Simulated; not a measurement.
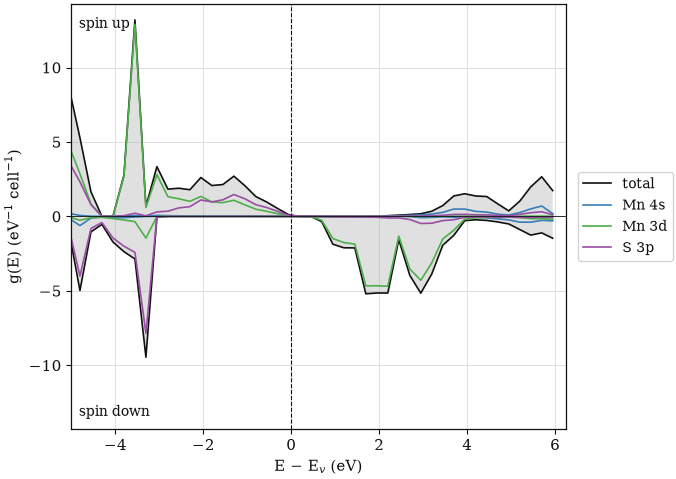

Density of states. Energies are counted from the top of the valence band. The partial curves are projected on Löwdin-orthogonalised atomic shells. Spin-down states are drawn negative.

System: MnS, space group F-43m (No. 216), 4 atoms in the cell.

```cif
data_structure
_symmetry_space_group_name_H-M 'P 1'
_symmetry_Int_Tables_number 1
_cell_length_a 6.8530
_cell_length_b 3.9566
_cell_length_c 3.9566
_cell_angle_alpha 90.000
_cell_angle_beta 54.736
_cell_angle_gamma 90.000
_cell_volume 87.59
loop_
_atom_site_label
_atom_site_type_symbol
_atom_site_fract_x
_atom_site_fract_y
_atom_site_fract_z
_atom_site_occupancy
Mn1 Mn 0.00000 0.00000 0.00000 1
Mn2 Mn 0.50000 0.50000 0.00000 1
S1 S 0.25000 0.00000 0.25000 1
S2 S 0.75000 0.50000 0.25000 1
```

Computed with an electronic-structure code: DFT with r2SCAN, PAW plane waves, spin-polarised, 3×5×6 k mesh, 500 eV cutoff.

**Metal or insulator, going by the density of states?**

There is a gap; over the k points computed it is 0.70 eV.

**What is the character of the states on either side of the gap?**

By projected weight, the top eV of the valence band is S 3p (65 %) and Mn 3d (35 %); the bottom eV of the conduction band is Mn 3d almost alone. The gap is of charge-transfer type, from anion p to metal d states.

**Is the cell magnetic? Give the net moment.**

The two spin channels differ: the cell has a net moment of 10.0 μB, with spin up in the majority.

This magnetic state lies 95 meV an atom above the lowest one found. The structure was built from a prototype or by substitution, so it need not be a known phase.

The run behind this (4 atoms in its input) took 65 s of wall time on one thread (processor not recorded). The program was a development build.
